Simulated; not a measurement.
# KOH (SMILES [OH][K]): revPBE/def2-TZVPPD

Aim: the electronic atomisation energy of KOH at revPBE/def2-TZVPPD, from 4 runs. 

The results are computed with an electronic-structure code.

55 further runs of the same task are left out: 5 that didn't finish, 50 set aside as unsound or not needed.

### 1 The structure to begin with

KOH: 3 atoms, total charge 0, spin state singlet. As SMILES, `[OH][K]`. The coordinates come from a PBE0-D4/def2-TZVP relaxation.

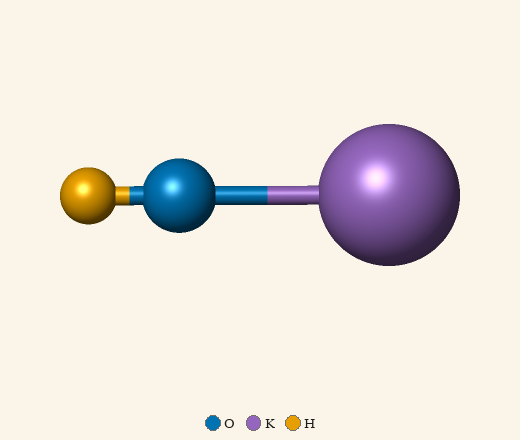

Viewed from a chosen angle; oxygen blue, potassium purple, hydrogen amber.

### 2 The energy at revPBE/def2-TZVPPD

Contents of in.yaml:

```yaml
crystal:
  periodic: [false, false, false]
  atoms:
    - symbol: O
      position_ang: [-0.368800, 0.046800, -0.196900]
    - symbol: K
      position_ang: [1.559600, -0.315600, 0.819400]
    - symbol: H
      position_ang: [-1.201800, 0.204000, -0.635700]
basis:
  gaussian:
    orbitals: def2-TZVPPD.json
hamiltonian:
  xc: {name: revPBE}
accuracy: high
output:
  orbitals: {seedname: orbitals}
```

The basis set def2-TZVPPD is read from a file made from the Basis Set Exchange's data (not shown).

The run is started by

```bash
dft run in.yaml --threads 1 --pin off --max-ram 3480MiB --events-out events.jsonl --progress --plain --runs-dir runs
```

The log of the run:

```text
Warning: RAYON_NUM_THREADS=1 ignored (pool sized by the plan → 1); use --threads N
Functional definition: revPBE
  name "revPBE"
  parameter kappa = 1.245
  parameter beta = 0.06672455060314922
  exchange = pbe_x(kappa = kappa, mu = beta*pi^2/3)
  correlation = pbe_c(beta = beta)
1400 factors; integrals over basis functions are off by at most 4.2e-9 eV
mean field evaluation 1: about -18375.1274 eV, gradient 7.8e1 eV
mean field evaluation 2: about -18110.8111 eV, gradient 1.6e2 eV
mean field evaluation 4: about -18379.3132 eV, gradient 6.1e1 eV
mean field evaluation 8: about -18386.1414 eV, gradient 7.0e-2 eV
mean field evaluation 16: about -18386.1414 eV, gradient 1.2e-6 eV
mean field -18386.14144444 eV, -675.6782355088 hartree, gradient 9.2e-9 eV, S^2 0.000000; 0 other end points of the search recorded, 0 dependent functions left out
reference -18386.14145306 eV, -675.6782358256 hartree; 14, 14 occupied and 79, 79 virtual orbitals, 1400 factors
Total energy: -18386.14145306 eV, -675.6782358256 hartree
```

Wall time 6.6 s (1 thread of Arm Neoverse N1, shared host); peak memory 0.2 GiB.

### 3 The H atom

Contents of job.yaml:

```yaml
crystal:
  periodic: [false, false, false]
  atoms:
    - {symbol: H, position_ang: [0.000000, 0.000000, 0.000000]}
basis:
  gaussian: {orbitals: def2-TZVPPD.json}
magnetization: {spin_polarized: true, initial_magnetization: 1}
hamiltonian: {xc: {name: revPBE}}
accuracy: high
```

The basis set def2-TZVPPD is read from a file made from the Basis Set Exchange's data (not shown).

Run the same way, it converges to -0.50412 Eh (log not shown).

### 4 The K atom, same level

Contents of in.yaml:

```yaml
crystal:
  periodic: [false, false, false]
  atoms:
    - {symbol: K, position_ang: [0.000000, 0.000000, 0.000000]}
basis:
  gaussian:
    orbitals: def2-TZVPPD.json
magnetization:
  spin_polarized: true
  initial_magnetization: 1
hamiltonian:
  xc: {name: revPBE}
accuracy: high
```

The basis set def2-TZVPPD is read from a file made from the Basis Set Exchange's data (not shown).

Run the same way, it converges to -599.80830 Eh (log not shown).

### 5 The O atom at the same level

Contents of molecule.yaml:

```yaml
crystal:
  periodic: [false, false, false]
  atoms:
    - symbol: O
      position_ang: [0.000000, 0.000000, 0.000000]
basis:
  gaussian:
    orbitals: def2-TZVPPD.json
magnetization:
  spin_polarized: true
  initial_magnetization: 2
hamiltonian:
  xc: {name: revPBE}
accuracy: high
```

The basis set def2-TZVPPD is read from a file made from the Basis Set Exchange's data (not shown).

Run the same way, it converges to -75.07236 Eh (log not shown).

### 6 What came out

At revPBE/def2-TZVPPD:

| quantity | value |
| --- | --- |
| molecule: total energy | -675.67824 Eh |
| molecule: HOMO energy | -3.43 eV |
| molecule: LUMO energy | -1.45 eV |
| molecule: HOMO–LUMO gap | 1.98 eV |
| H atom: total energy | -0.50412 Eh |
| H atom: ⟨S²⟩ | 0.750 |
| K atom: total energy | -599.80830 Eh |
| K atom: ⟨S²⟩ | 0.750 |
| O atom: total energy | -75.07236 Eh |
| O atom: ⟨S²⟩ | 2.003 |
| electronic atomisation energy | 7.985 eV |

**Reading.** Taking the molecule apart into free atoms costs 7.99 eV (770 kJ/mol), before zero-point energy and without spin-orbit coupling.
